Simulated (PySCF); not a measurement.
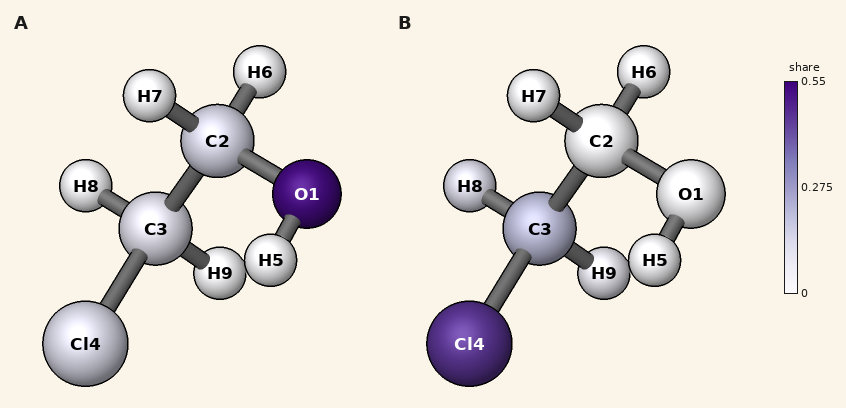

Each panel colours the atoms by their Löwdin share in one orbital (up to four of the largest shares; other atoms are shown as zero). Computed geometry: PBE0-D3(BJ)/def2-SVP optimisation. No frequency run is at hand to confirm it as a minimum. Computed with CAM-B3LYP/def2-SVPD (PySCF 2.14.0).

### The panels show the HOMO, LUMO, in some order. Which is which?

A: HOMO, −9.75 eV; O1 0.53, C2 0.13, Cl4 0.12, C3 0.10
B: LUMO, 1.17 eV; Cl4 0.46, C3 0.20, H8 0.11, H9 0.07

The TDDFT CAM-B3LYP/def2-SVPD run behind this (9 atoms in its input) took 64 s on one thread of Arm Neoverse V2, with a peak memory of 0.58 GiB. The host was shared with other jobs, which can slow a run.
